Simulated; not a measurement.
Ca16CO: molecular dynamics (part 1 of 4)

The run: molecular dynamics of Ca16CO (slab, 18 atoms in the cell). Method and program: DFT PBE, scalar-relativistic, plane waves, PAW, no spin polarisation.

The input holds or restrains some coordinates. It belongs to a series of runs on one base structure; here: dynamics from the last frame of the run before. Figures and captions count atoms from 1; the log counts them from 0 in places.

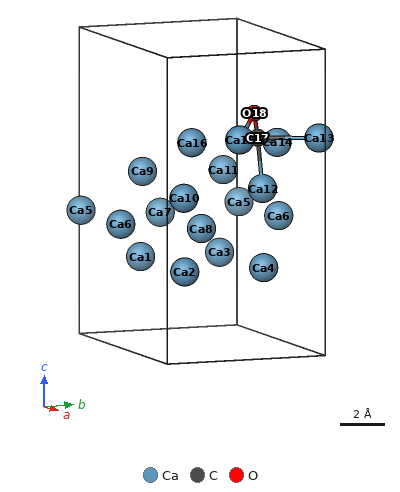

*The structure as given in the input (ball-and-stick view of the cell of the calculation, with the vacuum cut short, seen slightly off an axis; atoms are numbered from 1 in the order of the input).*

**Input**
```yaml
crystal:
  lattice:
    - [11.16, 0.0, 0.0]
    - [0.0, 7.891312, 0.0]
    - [0.0, 0.0, 18.918484]
  atoms:
    - { symbol: Ca, position: [0.25, 0.25, 0.0528584] }
    - { symbol: Ca, position: [0.75, 0.25, 0.0528584] }
    - { symbol: Ca, position: [0.25, 0.75, 0.0528584] }
    - { symbol: Ca, position: [0.75, 0.75, 0.0528584] }
    - { symbol: Ca, position: [0.02703362, -0.00251056, 0.15619135] }
    - { symbol: Ca, position: [0.49017998, -0.00968047, 0.15689625] }
    - { symbol: Ca, position: [0.03023571, 0.49704448, 0.14078047] }
    - { symbol: Ca, position: [0.49275685, 0.49964577, 0.13555438] }
    - { symbol: Ca, position: [0.22278193, 0.27723607, 0.26154158] }
    - { symbol: Ca, position: [0.79356471, 0.2200108, 0.23945337] }
    - { symbol: Ca, position: [0.28790448, 0.75182144, 0.26072987] }
    - { symbol: Ca, position: [0.76960771, 0.73158832, 0.25097113] }
    - { symbol: Ca, position: [-0.06219758, -0.00530314, 0.3834494] }
    - { symbol: Ca, position: [0.60745112, -0.08523785, 0.34922592] }
    - { symbol: Ca, position: [-0.06263955, 0.49308892, 0.38914088] }
    - { symbol: Ca, position: [0.56443963, 0.39820206, 0.35602666] }
    - { symbol: C, position: [0.77778738, 0.69645543, 0.37819535] }
    - { symbol: O, position: [0.81223499, 0.6554534, 0.44262778] }
basis:
  ecutwfc: 420.0
kpoints:
  mp_grid: { grid: [1, 2, 1] }
hamiltonian:
  xc: pbe
scf:
  occupations: { method: fermi_dirac, width: 0.1 }
  lower_state_search: "off"
md:
  timestep: 1
  n_steps: 210
  ensemble: nvt_nose_hoover
  temperature: 1050.0
  initial_velocities: maxwell_boltzmann
  seed: 93317
  nose_hoover: { tau: 200.0, chain_length: 1 }
  constraints: [{ sites: [0, 1, 2, 3] }]
```

Hardware: 2 threads of Arm Neoverse V1, 24 GiB of memory available, shared host.

Launch command:
```bash
dft run input.yaml --threads 2 --pin off --max-ram 5120MiB --backend cpu --events-out ev --progress --plain --runs-dir out
```

**The program's output**
```
Warning: md: disabling space-group detection — thermal motion breaks the input geometry's symmetry, so no spatial operation reduces the k-mesh or symmetrises the density; time reversal is kept, so that k and −k are solved as one point where they differ and the mesh holds both, and exact exchange and, on two spinor components, a DFT+U term hold to it where the run has them: on two components no moment then forms, and a state that bears one, which a typed moment (crystal.atoms[].spin; refused beside efield: under a hybrid functional) reaches, can lie lower, under hf by electronvolts; crystal.symmetry.detect: false (a key that needs symmetry detection or time reversal refuses this as the deck is read) with time_reversal: false beside it drops time reversal too
Engine: dft, aarch64-unknown-linux-gnu
Pseudopotentials: kind: paw
Pseudopotential: Ca, paw, valence charge 10, recommended cutoff 420 eV (normal), Ca.paw
Pseudopotential: C, paw, valence charge 4, recommended cutoff 420 eV (normal), C.paw
Pseudopotential: O, paw, valence charge 6, recommended cutoff 420 eV (normal), O.paw
Functional definition: PBE
  parameter kappa = 0.804
  parameter beta = 0.06672455060314922
  exchange = pbe_x(kappa = kappa, mu = beta*pi^2/3)
  correlation = pbe_c(beta = beta)
Crystal: 18 atoms, lattice volume = 1666.095 Å³
Basis set: ecut = 420 eV, 32593 PW (Γ), exchange–correlation on 150×108×256 points (8 copies of the dense FFT grid, shifted against one another)
Bands: 103, of which v1, the nominal top of the filled ones, is band 85 counted from 1 (84 counted from 0)
Symmetry: 1 space group operations
k-points: 2
Non-local potential: Ca, projectors of the file, l = 0: 3, l = 1: 2, l = 2: 2
Non-local potential: C, projectors of the file, l = 0: 2, l = 1: 2, l = 2: 1
Non-local potential: O, projectors of the file, l = 0: 2, l = 1: 2, l = 2: 1
PAW form: soft (Blöchl's): semilocal exchange-correlation on the pseudo side does not see the compensation charge
PAW one-centre angular grid: Ca, 110 points (default); XC on 64 Gauss nodes
PAW one-centre angular grid: C, 110 points (default); XC on 64 Gauss nodes
PAW one-centre angular grid: O, 110 points (default); XC on 64 Gauss nodes
Initial density: superposition of atomic densities (neutral atoms: chi_scale 0, normalization atom), corrected by the library's trained network
Initial wavefunctions: pseudopotential atomic-orbital guess
Functional: x = pbe(κ = 0.804, μ = 0.2195149727645171), c = pbe(β = 0.06672455060314922)
SCF iter   1: F=—  HF=-29881.727802 eV  |F-HF|=—  |Δ(HF+E_count)|=         —  Δρ=2.75e-3  dr2=6.18e-1  ethr=1.77e-3  ⟨swp⟩=15.5  Hψ=1293  notcnv=0
preconditioner: auto → LDOS  [metal: Δε(μ)=0.066 eV  Ē_g=2.523 eV  σ=0.100 eV  W_gap=0.16  n_scr=176 (ndim 8)  ℏωp=5.6 eV  f_vac=0.468  D(μ)=20.66/eV (n_scr^D=90)  β→1.0]
SCF iter   2: F=—  HF=-29881.668304 eV  |F-HF|=—  |Δ(HF+E_count)|=   5.95e-2  Δρ=1.25e-3  dr2=3.31e-2  ethr=3.63e-4  ⟨swp⟩=2.0  Hψ=324  notcnv=0
SCF iter   3: F=—  HF=-29881.672355 eV  |F-HF|=—  |Δ(HF+E_count)|=   4.05e-3  Δρ=8.87e-4  dr2=2.40e-2  ethr=1.95e-5  ⟨swp⟩=2.5  Hψ=376  notcnv=0
SCF iter   4: F=—  HF=-29881.668810 eV  |F-HF|=—  |Δ(HF+E_count)|=   3.54e-3  Δρ=3.91e-4  dr2=3.85e-3  ethr=1.41e-5  ⟨swp⟩=2.0  Hψ=355  notcnv=0
SCF iter   5: F=—  HF=-29881.668799 eV  |F-HF|=—  |Δ(HF+E_count)|=   1.18e-5  Δρ=1.41e-4  dr2=4.68e-4  ethr=2.27e-6  ⟨swp⟩=3.5  Hψ=375  notcnv=0
SCF iter   6: F=—  HF=-29881.668835 eV  |F-HF|=—  |Δ(HF+E_count)|=   3.67e-5  Δρ=4.90e-5  dr2=7.02e-5  ethr=2.76e-7  ⟨swp⟩=2.5  Hψ=370  notcnv=0
SCF iter   7: F=—  HF=-29881.668892 eV  |F-HF|=—  |Δ(HF+E_count)|=   5.61e-5  Δρ=1.58e-5  dr2=6.42e-6  ethr=4.13e-8  ⟨swp⟩=3.0  Hψ=297  notcnv=0
SCF iter   8: F=—  HF=-29881.668363 eV  |F-HF|=—  |Δ(HF+E_count)|=   5.29e-4  Δρ=6.04e-6  dr2=9.05e-7  ethr=3.78e-9  ⟨swp⟩=3.0  Hψ=401  notcnv=0
SCF iter   9: F=—  HF=-29881.668363 eV  |F-HF|=—  |Δ(HF+E_count)|=   4.62e-7  Δρ=1.77e-6  dr2=9.28e-8  ethr=5.33e-10  ⟨swp⟩=3.5  Hψ=384  notcnv=0
SCF iter  10: F=-29881.668363 eV  HF=-29881.668363 eV  |F-HF|=3.65e-9  |Δ(HF+E_count)|=   1.05e-7  Δρ=6.19e-7  dr2=1.20e-8  ethr=1.06e-11  ⟨swp⟩=6.5  Hψ=779  notcnv=0
SCF 1 converged in 10 iterations: F = -29881.668363 eV  dr2 = 1.20e-8
  greatest PAW one-centre occupation: 0.996 electrons in one spin orbital (limit 2), on the Ca atom at site 0 (counted from 0), in its partial waves of l = 0
md step     0: t =     0.00 fs  T =  1050.0 K  F+E_penalty+E_count = -29881.66836342 eV  E_kin = 1.900122 eV  conserved = -29879.76824144 eV  (10 SCF iters)
Initial density: handed on by an earlier stage of this run
Initial wavefunctions: those handed on with the density
iter 1 solved again at ethr=1.23e-5 eV; its pass at ethr=3.10e-3 eV (dr2=2.10e-2 eV) is discarded
SCF iter   1: F=—  HF=-29881.644962 eV  |F-HF|=—  |Δ(HF+E_count)|=         —  Δρ=7.58e-4  dr2=3.23e-2  ethr=1.23e-5  ⟨swp⟩=2.0  Hψ=1030  notcnv=0
eigensolver tolerance schedule calibrated: the retry pair's looser diagonalisation under-reported the residual by θ = 0.35 (0.15/decade); ethr = c·dr2/N_el runs at the constant in force after the calibration composes with the one it found (an armed cap, an earlier calibration), c = 4.7e-2
preconditioner: auto → LDOS  [metal: Δε(μ)=0.065 eV  Ē_g=2.509 eV  σ=0.100 eV  W_gap=0.16  n_scr=176 (ndim 8)  ℏωp=5.6 eV  f_vac=0.468  D(μ)=20.49/eV (n_scr^D=90)  β→1.0]
SCF iter   2: F=—  HF=-29881.641585 eV  |F-HF|=—  |Δ(HF+E_count)|=   3.38e-3  Δρ=3.33e-4  dr2=2.71e-3  ethr=8.92e-6  ⟨swp⟩=2.0  Hψ=296  notcnv=0
SCF iter   3: F=—  HF=-29881.641787 eV  |F-HF|=—  |Δ(HF+E_count)|=   2.02e-4  Δρ=1.32e-4  dr2=3.19e-4  ethr=7.49e-7  ⟨swp⟩=3.0  Hψ=322  notcnv=0
SCF iter   4: F=—  HF=-29881.641928 eV  |F-HF|=—  |Δ(HF+E_count)|=   1.41e-4  Δρ=3.33e-5  dr2=2.40e-5  ethr=8.81e-8  ⟨swp⟩=3.0  Hψ=422  notcnv=0
SCF iter   5: F=—  HF=-29881.641442 eV  |F-HF|=—  |Δ(HF+E_count)|=   4.86e-4  Δρ=1.25e-5  dr2=4.12e-6  ethr=6.64e-9  ⟨swp⟩=3.0  Hψ=384  notcnv=0
SCF iter   6: F=—  HF=-29881.641441 eV  |F-HF|=—  |Δ(HF+E_count)|=   3.49e-7  Δρ=2.65e-6  dr2=3.81e-7  ethr=1.14e-9  ⟨swp⟩=3.5  Hψ=428  notcnv=0
SCF iter   7: F=—  HF=-29881.641442 eV  |F-HF|=—  |Δ(HF+E_count)|=   1.96e-7  Δρ=7.70e-7  dr2=2.34e-8  ethr=1.05e-10  ⟨swp⟩=3.5  Hψ=372  notcnv=0
SCF iter   8: F=-29881.641442 eV  HF=-29881.641442 eV  |F-HF|=1.20e-9  |Δ(HF+E_count)|=   2.88e-8  Δρ=3.73e-7  dr2=3.10e-9  ethr=4.98e-12  ⟨swp⟩=6.0  Hψ=646  notcnv=0
SCF 2 converged in 8 iterations: F = -29881.641442 eV  dr2 = 3.10e-9
md step     1: t =     1.00 fs  T =  1035.2 K  F+E_penalty+E_count = -29881.64144170 eV  E_kin = 1.873301 eV  conserved = -29879.76814079 eV  (8 SCF iters)
[... from here on the SCF iterations and repeated set-up lines of each step are left out, up to the last step ...]
md step     2: t =     2.00 fs  T =  1016.1 K  F+E_penalty+E_count = -29881.60682929 eV  E_kin = 1.838840 eV  conserved = -29879.76799066 eV  (8 SCF iters)
md step     3: t =     3.00 fs  T =   994.1 K  F+E_penalty+E_count = -29881.56676316 eV  E_kin = 1.798947 eV  conserved = -29879.76782252 eV  (8 SCF iters)
md step     4: t =     4.00 fs  T =   970.5 K  F+E_penalty+E_count = -29881.52381719 eV  E_kin = 1.756174 eV  conserved = -29879.76765838 eV  (7 SCF iters)
md step     5: t =     5.00 fs  T =   946.6 K  F+E_penalty+E_count = -29881.48055056 eV  E_kin = 1.713070 eV  conserved = -29879.76751152 eV  (4 SCF iters)
md step     6: t =     6.00 fs  T =   923.9 K  F+E_penalty+E_count = -29881.43928284 eV  E_kin = 1.671948 eV  conserved = -29879.76738882 eV  (4 SCF iters)
md step     7: t =     7.00 fs  T =   903.4 K  F+E_penalty+E_count = -29881.40196909 eV  E_kin = 1.634762 eV  conserved = -29879.76729350 eV  (3 SCF iters)
md step     8: t =     8.00 fs  T =   885.8 K  F+E_penalty+E_count = -29881.37013741 eV  E_kin = 1.603041 eV  conserved = -29879.76722695 eV  (3 SCF iters)
md step     9: t =     9.00 fs  T =   871.9 K  F+E_penalty+E_count = -29881.34485744 eV  E_kin = 1.577852 eV  conserved = -29879.76719016 eV  (3 SCF iters)
md step    10: t =    10.00 fs  T =   861.9 K  F+E_penalty+E_count = -29881.32671627 eV  E_kin = 1.559784 eV  conserved = -29879.76718498 eV  (8 SCF iters)
md step    11: t =    11.00 fs  T =   855.9 K  F+E_penalty+E_count = -29881.31578856 eV  E_kin = 1.548907 eV  conserved = -29879.76721457 eV  (3 SCF iters)
md step    12: t =    12.00 fs  T =   853.6 K  F+E_penalty+E_count = -29881.31159711 eV  E_kin = 1.544743 eV  conserved = -29879.76728229 eV  (3 SCF iters)
md step    13: t =    13.00 fs  T =   854.4 K  F+E_penalty+E_count = -29881.31307007 eV  E_kin = 1.546216 eV  conserved = -29879.76739071 eV  (3 SCF iters)
md step    14: t =    14.00 fs  T =   857.4 K  F+E_penalty+E_count = -29881.31851384 eV  E_kin = 1.551634 eV  conserved = -29879.76754043 eV  (3 SCF iters)
md step    15: t =    15.00 fs  T =   861.3 K  F+E_penalty+E_count = -29881.32564173 eV  E_kin = 1.558715 eV  conserved = -29879.76772543 eV  (3 SCF iters)
md step    16: t =    16.00 fs  T =   864.7 K  F+E_penalty+E_count = -29881.33171818 eV  E_kin = 1.564745 eV  conserved = -29879.76792532 eV  (3 SCF iters)
md step    17: t =    17.00 fs  T =   865.9 K  F+E_penalty+E_count = -29881.33389192 eV  E_kin = 1.566908 eV  conserved = -29879.76810273 eV  (3 SCF iters)
md step    18: t =    18.00 fs  T =   863.6 K  F+E_penalty+E_count = -29881.32977581 eV  E_kin = 1.562871 eV  conserved = -29879.76820521 eV  (4 SCF iters)
md step    19: t =    19.00 fs  T =   857.4 K  F+E_penalty+E_count = -29881.31825192 eV  E_kin = 1.551571 eV  conserved = -29879.76817473 eV  (4 SCF iters)
md step    20: t =    20.00 fs  T =   847.7 K  F+E_penalty+E_count = -29881.30031135 eV  E_kin = 1.534037 eV  conserved = -29879.76797430 eV  (9 SCF iters)
md step    21: t =    21.00 fs  T =   836.5 K  F+E_penalty+E_count = -29881.27952080 eV  E_kin = 1.513815 eV  conserved = -29879.76762474 eV  (4 SCF iters)
md step    22: t =    22.00 fs  T =   827.0 K  F+E_penalty+E_count = -29881.26159886 eV  E_kin = 1.496521 eV  conserved = -29879.76722724 eV  (3 SCF iters)
md step    23: t =    23.00 fs  T =   822.4 K  F+E_penalty+E_count = -29881.25282094 eV  E_kin = 1.488276 eV  conserved = -29879.76693963 eV  (3 SCF iters)
md step    24: t =    24.00 fs  T =   825.2 K  F+E_penalty+E_count = -29881.25763565 eV  E_kin = 1.493390 eV  conserved = -29879.76690056 eV  (3 SCF iters)
md step    25: t =    25.00 fs  T =   835.7 K  F+E_penalty+E_count = -29881.27660782 eV  E_kin = 1.512395 eV  conserved = -29879.76714680 eV  (3 SCF iters)
md step    26: t =    26.00 fs  T =   851.9 K  F+E_penalty+E_count = -29881.30589531 eV  E_kin = 1.541542 eV  conserved = -29879.76758632 eV  (3 SCF iters)
md step    27: t =    27.00 fs  T =   869.9 K  F+E_penalty+E_count = -29881.33862553 eV  E_kin = 1.574125 eV  conserved = -29879.76805344 eV  (3 SCF iters)
md step    28: t =    28.00 fs  T =   885.7 K  F+E_penalty+E_count = -29881.36737330 eV  E_kin = 1.602865 eV  conserved = -29879.76840066 eV  (3 SCF iters)
md step    29: t =    29.00 fs  T =   896.4 K  F+E_penalty+E_count = -29881.38642794 eV  E_kin = 1.622122 eV  conserved = -29879.76855568 eV  (3 SCF iters)
md step    30: t =    30.00 fs  T =   900.2 K  F+E_penalty+E_count = -29881.39296220 eV  E_kin = 1.629059 eV  conserved = -29879.76852509 eV  (9 SCF iters)
md step    31: t =    31.00 fs  T =   897.2 K  F+E_penalty+E_count = -29881.38701725 eV  E_kin = 1.623659 eV  conserved = -29879.76836338 eV  (4 SCF iters)
md step    32: t =    32.00 fs  T =   888.6 K  F+E_penalty+E_count = -29881.37074965 eV  E_kin = 1.608013 eV  conserved = -29879.76813533 eV  (4 SCF iters)
md step    33: t =    33.00 fs  T =   876.1 K  F+E_penalty+E_count = -29881.34746779 eV  E_kin = 1.585374 eV  conserved = -29879.76789346 eV  (3 SCF iters)
md step    34: t =    34.00 fs  T =   861.7 K  F+E_penalty+E_count = -29881.32080266 eV  E_kin = 1.559337 eV  conserved = -29879.76767318 eV  (4 SCF iters)
md step    35: t =    35.00 fs  T =   847.3 K  F+E_penalty+E_count = -29881.29413950 eV  E_kin = 1.533268 eV  conserved = -29879.76749339 eV  (3 SCF iters)
md step    36: t =    36.00 fs  T =   834.4 K  F+E_penalty+E_count = -29881.27029225 eV  E_kin = 1.509976 eV  conserved = -29879.76736138 eV  (2 SCF iters)
md step    37: t =    37.00 fs  T =   824.2 K  F+E_penalty+E_count = -29881.25135029 eV  E_kin = 1.491549 eV  conserved = -29879.76727914 eV  (3 SCF iters)
md step    38: t =    38.00 fs  T =   817.5 K  F+E_penalty+E_count = -29881.23862200 eV  E_kin = 1.479298 eV  conserved = -29879.76724653 eV  (3 SCF iters)
md step    39: t =    39.00 fs  T =   814.4 K  F+E_penalty+E_count = -29881.23262094 eV  E_kin = 1.473737 eV  conserved = -29879.76726345 eV  (3 SCF iters)
md step    40: t =    40.00 fs  T =   814.8 K  F+E_penalty+E_count = -29881.23306125 eV  E_kin = 1.474584 eV  conserved = -29879.76733067 eV  (8 SCF iters)
md step    41: t =    41.00 fs  T =   818.3 K  F+E_penalty+E_count = -29881.23885092 eV  E_kin = 1.480746 eV  conserved = -29879.76744920 eV  (4 SCF iters)
md step    42: t =    42.00 fs  T =   823.6 K  F+E_penalty+E_count = -29881.24809318 eV  E_kin = 1.490330 eV  conserved = -29879.76761794 eV  (4 SCF iters)
md step    43: t =    43.00 fs  T =   829.3 K  F+E_penalty+E_count = -29881.25812767 eV  E_kin = 1.500683 eV  conserved = -29879.76782977 eV  (3 SCF iters)
md step    44: t =    44.00 fs  T =   833.6 K  F+E_penalty+E_count = -29881.26566938 eV  E_kin = 1.508536 eV  conserved = -29879.76806687 eV  (3 SCF iters)
md step    45: t =    45.00 fs  T =   834.6 K  F+E_penalty+E_count = -29881.26712701 eV  E_kin = 1.510332 eV  conserved = -29879.76829478 eV  (3 SCF iters)
md step    46: t =    46.00 fs  T =   830.4 K  F+E_penalty+E_count = -29881.25918392 eV  E_kin = 1.502807 eV  conserved = -29879.76845743 eV  (3 SCF iters)
md step    47: t =    47.00 fs  T =   820.0 K  F+E_penalty+E_count = -29881.23966874 eV  E_kin = 1.483856 eV  conserved = -29879.76848418 eV  (4 SCF iters)
md step    48: t =    48.00 fs  T =   803.2 K  F+E_penalty+E_count = -29881.20858844 eV  E_kin = 1.453541 eV  conserved = -29879.76831639 eV  (5 SCF iters)
md step    49: t =    49.00 fs  T =   781.9 K  F+E_penalty+E_count = -29881.16895141 eV  E_kin = 1.414874 eV  conserved = -29879.76794680 eV  (3 SCF iters)
md step    50: t =    50.00 fs  T =   759.2 K  F+E_penalty+E_count = -29881.12679264 eV  E_kin = 1.373810 eV  conserved = -29879.76745310 eV  (9 SCF iters)
md step    51: t =    51.00 fs  T =   739.4 K  F+E_penalty+E_count = -29881.08989379 eV  E_kin = 1.337970 eV  conserved = -29879.76699810 eV  (4 SCF iters)
md step    52: t =    52.00 fs  T =   726.2 K  F+E_penalty+E_count = -29881.06529603 eV  E_kin = 1.314217 eV  conserved = -29879.76676356 eV  (4 SCF iters)
md step    53: t =    53.00 fs  T =   721.7 K  F+E_penalty+E_count = -29881.05660899 eV  E_kin = 1.306071 eV  conserved = -29879.76684504 eV  (4 SCF iters)
md step    54: t =    54.00 fs  T =   725.2 K  F+E_penalty+E_count = -29881.06259460 eV  E_kin = 1.312352 eV  conserved = -29879.76719219 eV  (3 SCF iters)
md step    55: t =    55.00 fs  T =   733.8 K  F+E_penalty+E_count = -29881.07788610 eV  E_kin = 1.327860 eV  conserved = -29879.76764420 eV  (4 SCF iters)
md step    56: t =    56.00 fs  T =   743.6 K  F+E_penalty+E_count = -29881.09535749 eV  E_kin = 1.345645 eV  conserved = -29879.76802790 eV  (4 SCF iters)
md step    57: t =    57.00 fs  T =   751.3 K  F+E_penalty+E_count = -29881.10874287 eV  E_kin = 1.359544 eV  conserved = -29879.76823883 eV  (4 SCF iters)
md step    58: t =    58.00 fs  T =   754.7 K  F+E_penalty+E_count = -29881.11428973 eV  E_kin = 1.365818 eV  conserved = -29879.76826229 eV  (3 SCF iters)
md step    59: t =    59.00 fs  T =   753.5 K  F+E_penalty+E_count = -29881.11109423 eV  E_kin = 1.363510 eV  conserved = -29879.76814470 eV  (3 SCF iters)
md step    60: t =    60.00 fs  T =   748.2 K  F+E_penalty+E_count = -29881.10049461 eV  E_kin = 1.353889 eV  conserved = -29879.76795236 eV  (10 SCF iters)
md step    61: t =    61.00 fs  T =   740.2 K  F+E_penalty+E_count = -29881.08511424 eV  E_kin = 1.339517 eV  conserved = -29879.76774240 eV  (3 SCF iters)
md step    62: t =    62.00 fs  T =   731.3 K  F+E_penalty+E_count = -29881.06799117 eV  E_kin = 1.323393 eV  conserved = -29879.76755166 eV  (4 SCF iters)
```

Cost: the PBE dynamics run behind this (18 atoms in its input) took 30 min of wall time on 2 threads of Arm Neoverse V1. The machine was shared, so the time is rough. The program was a development build.
